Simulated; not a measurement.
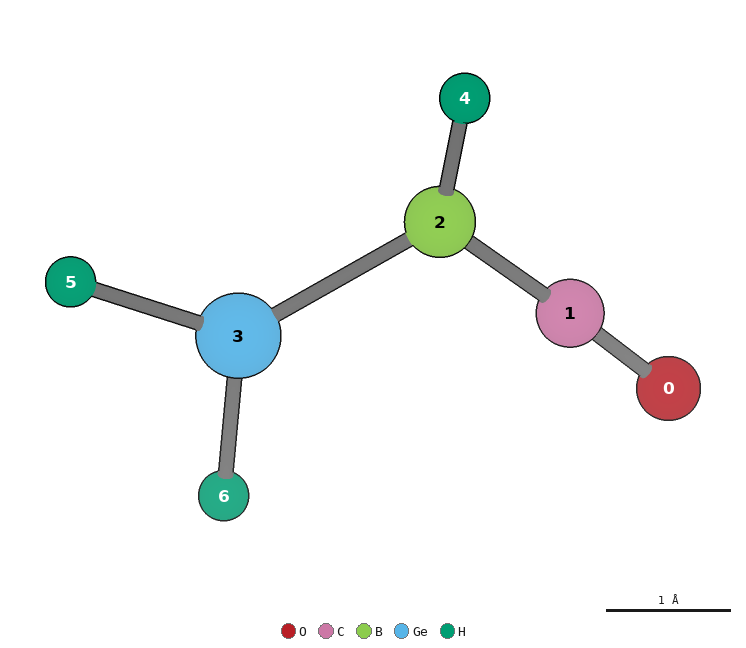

The structure as it stands in the input. Atoms are numbered from 0, in the order of the input.

The calculation was set up as follows.

```yaml
crystal:
  periodic: [false, false, false]
  atoms:
    - {symbol: O, position_ang: [0.139627, -2.579298, 0.178128]}
    - {symbol: C, position_ang: [0.493323, -1.496478, 0.070473]}
    - {symbol: B, position_ang: [0.891414, -0.098579, -0.064220]}
    - {symbol: Ge, position_ang: [-0.679116, 0.970554, -0.030390]}
    - {symbol: H, position_ang: [2.023514, 0.239966, -0.172418]}
    - {symbol: H, position_ang: [-0.714163, 2.498021, -0.143535]}
    - {symbol: H, position_ang: [-2.093399, 0.397913, 0.116263]}
basis:
  gaussian: {orbitals: def2-SVP}
hamiltonian: {xc: {name: PBE}}
md: {timestep: 1 fs, n_steps: 50, ensemble: nvt_langevin, temperature: 1500, initial_velocities: maxwell_boltzmann, friction: 0.01, seed: 886}
```

It was started with:

```sh
dft run in.yaml --threads 2 --pin off --events-out ev --progress --plain --max-ram 4352MiB
```

Result (its end):

```
mean field -60302.58213346 eV, -2216.0790188463 hartree, gradient 8.4e-6 eV, S^2 0.000000; 1 other end points of the search recorded, 0 dependent functions left out
the calculation of the forces begins
reference -60302.58216382 eV, -2216.0790199620 hartree; 27, 27 occupied and 62, 62 virtual orbitals, 980 factors
md step    50: t =    50.00 fs  T =  1748.3 K  F+E_penalty+E_count = -60302.58213346 eV  E_kin = 1.581901 eV  (30 SCF iters)
Total energy: -60302.58216382 eV, -2216.0790199620 hartree
Atom 0 at     0.710414    -2.753724     0.539879 Å, force    -0.734020     0.094500     0.234420 eV/Å
Atom 1 at     0.496143    -1.619607     0.387449 Å, force     1.569018     2.344255    -1.176558 eV/Å
Atom 2 at     0.664958    -0.102756    -0.017509 Å, force    -2.802458    -2.272720     0.686567 eV/Å
Atom 3 at    -0.869203     1.116531    -0.073657 Å, force     0.087342     0.845786     0.201707 eV/Å
Atom 4 at     1.623498     0.496752     0.217682 Å, force     1.553816     0.347382     0.277013 eV/Å
Atom 5 at    -0.610380     2.722862    -0.003902 Å, force     0.034082    -0.999099    -0.160272 eV/Å
Atom 6 at    -2.438484     1.045331    -0.094041 Å, force     0.292219    -0.360105    -0.062878 eV/Å
Dipole moment:    -0.168666     0.006602     0.033381 e Å
```

The run converged.

The run behind this (7 atoms in its input) took 62 s (wall time) on 2 threads of Arm Neoverse V1. The host was shared, and the program was a development build.
